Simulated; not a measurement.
CH5AlF2: several calculations on one system

## 1. Relaxation

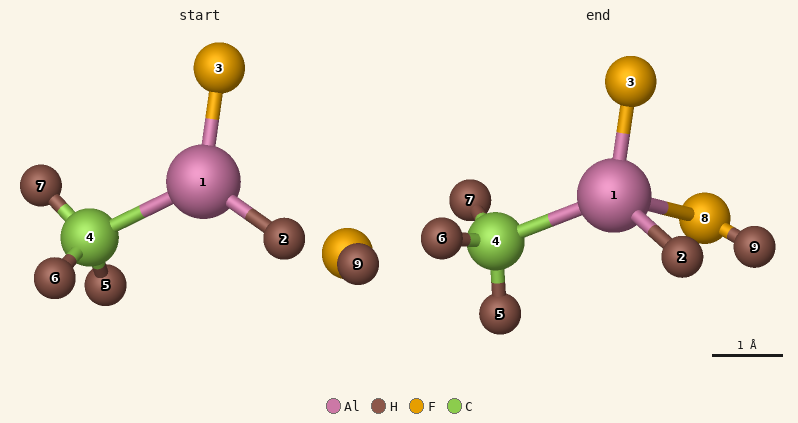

The structure of CH5AlF2 before (left) and after (right) a relaxation, at one scale.

The picture is a ball-and-stick view, seen at a tilt.

The run was meant to prepare an end point of a later path (reaction) calculation, from a guessed geometry; whether the relaxed structure still is that end point isn't judged here.

Level of theory: RKS BHLYP/6-31G*. Settings: no spin polarisation; force threshold 0.03 eV/Å; at most 50 steps.

Q: Summarise the run.

A: After 19 accepted moves (25 points after the start) the energy has fallen by 9.15 kcal/mol. The largest force component goes from 0.35 to 0.026 eV/Å. The line search rejected the trial steps at points 4, 9, 12, 15, 21, 22 of the run, counted from 0. The forces were under the threshold at step 10 (counted from 0), but the run went on from there. The atom that moves furthest after the best rigid fit is F8 (0.80 Å). Largest moves by element: F 0.80 Å, H 0.70 Å, Al 0.26 Å, C 0.12 Å. Some distances before and after: Al1–F8 2.878 → 2.039 Å, Al1–H2 1.569 → 1.598 Å, Al1–F3 1.645 → 1.656 Å, F8–H9 0.927 → 0.937 Å. New bonds form, among them: Al1–F8 (2.88 → 2.04 Å). Among the angles between lasting bonds that change: F3–Al1–C4 121.5° → 119.2°. Among other motions, torsion angles change about Al1–C4 by about 35°. The run took 76 s on 1 thread of Arm Neoverse V2 (shared host), peak memory 0.14 GiB.

## 2. Relaxation

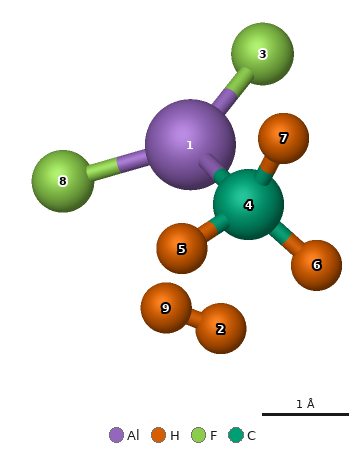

This is the input geometry for a relaxation of CH5AlF2. Style: ball-and-stick. Shown from a free direction.

The run was meant to prepare an end point of a later path (reaction) calculation, from a guessed geometry; whether the relaxed structure still is that end point isn't judged here.

Level of theory: RKS BHLYP/6-31G*.

Input file:
```yaml
crystal:
  periodic: [false, false, false]
  atoms:
    - { symbol: Al, position_ang: [0.045082, -0.637917, -0.440561] }
    - { symbol: H, position_ang: [-0.05985, 0.047698, 2.231888] }
    - { symbol: F, position_ang: [1.412148, 0.199213, -0.775231] }
    - { symbol: C, position_ang: [-1.689093, -0.055139, -1.044188] }
    - { symbol: H, position_ang: [-2.42666, -0.839652, -0.904177] }
    - { symbol: H, position_ang: [-2.020802, 0.813079, -0.479164] }
    - { symbol: H, position_ang: [-1.688463, 0.23148, -2.093653] }
    - { symbol: F, position_ang: [0.251462, -2.033038, 0.44724] }
    - { symbol: H, position_ang: [-0.019223, -0.624223, 2.019147] }
basis:
  gaussian: { orbitals: "6-31G*" }
hamiltonian:
  xc: { name: BHLYP }
relax:
  f_tol: 0.03
  max_steps: 50
```

Command:
```bash
dft run input.yaml --threads 1 --pin off --max-ram 2048MiB --backend cpu --events-out ev --progress --plain --runs-dir out
```

> Predict the outcome.

The largest move after the best rigid fit is that of F8, 0.27 Å. By element the largest moves are F 0.27 Å, H 0.24 Å, Al 0.08 Å, C 0.05 Å. Among the contacts that change: H2–H9 0.706 → 0.737 Å, Al1–F8 1.666 → 1.642 Å, Al1–C4 1.926 → 1.931 Å. The energy falls by 6.62 kJ/mol in 11 geometry steps. The largest force component goes from 1.3 to 0.017 eV/Å.

Final geometry:

```xyz
9

Al    0.0733   -0.7069   -0.4722
H    -0.1894    0.2019    2.1062
F     1.4330    0.1651   -0.7595
C    -1.6727   -0.0696   -0.9959
H    -2.4316   -0.8418   -0.8977
H    -1.9760    0.7716   -0.3744
H    -1.6744    0.2794   -2.0267
F     0.3098   -2.1751    0.2234
H    -0.0675   -0.5231    2.1580
```

After the run, drawn alike:

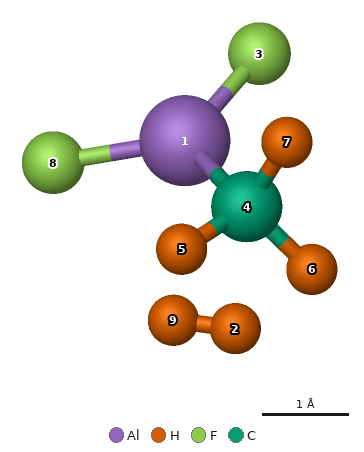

## 3. Path

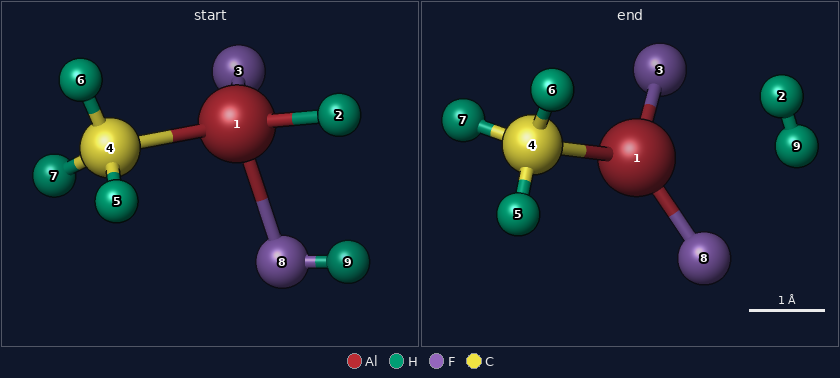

The two relaxed end points of a path for CH5AlF2. The picture is a ball-and-stick view, seen at a tilt.

These are results of an electronic-structure code, RKS BHLYP/6-31G*, not measurements.

Run with 5 movable images; climbing image; force threshold 0.05 eV/Å; iteration limit 60.

Start:
```xyz
9

Al   -0.1131    0.0578    0.1559
H    -0.1481    0.3291    1.7299
F     1.3559    0.3576   -0.5473
C    -1.7093    0.0288   -0.9558
H    -2.5433   -0.4627   -0.4569
H    -2.0364    1.0401   -1.1948
H    -1.5435   -0.4815   -1.9029
F     0.2025   -1.9063    0.6037
H     0.3399   -1.8615    1.5295
```

End:
```xyz
9

Al    0.0696   -0.7092   -0.4774
H    -0.1755    0.1914    2.1055
F     1.4320    0.1574   -0.7685
C    -1.6759   -0.0617   -0.9900
H    -2.4380   -0.8306   -0.8906
H    -1.9721    0.7786   -0.3639
H    -1.6812    0.2910   -2.0194
F     0.3027   -2.1810    0.2116
H    -0.0569   -0.5344    2.1540
```

Q: What barrier does the band find between them, and by what path?

A: The energy climbs by 0.16 eV to image 1 and then falls by 1.62 eV, so the end point sits at −1.45 eV. Breaking: Al1–H2 (1.60 → 1.70 at the top → 2.75 Å), F8–H9 (0.94 → 1.06 at the top → 2.57 Å). Forming: H2–H9 (2.25 → 1.21 at the top → 0.74 Å). The band converged in 16 iterations. The largest component of the band force went from 4.5 to 0.042 eV/Å. The climbing image converged on the top of the path. Its vibrational analysis gives one imaginary mode (842i cm⁻¹), as a transition state must have.

Energies of the converged images:

| image | path (Å) | E (eV) |
| --- | --- | --- |
| 0 | 0.00 | 0.000 |
| 1 | 0.83 | 0.165 |
| 2 | 1.36 | -0.925 |
| 3 | 1.89 | -1.405 |
| 4 | 2.43 | -1.457 |
| 5 | 2.96 | -1.457 |
| 6 | 3.49 | -1.454 |

The geometry at the top of the path:

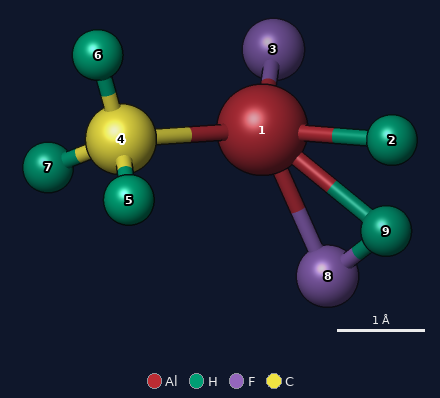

Cost: 3.7 min on 1 thread of Arm Neoverse V2, on a shared host, peak memory 0.14 GiB.
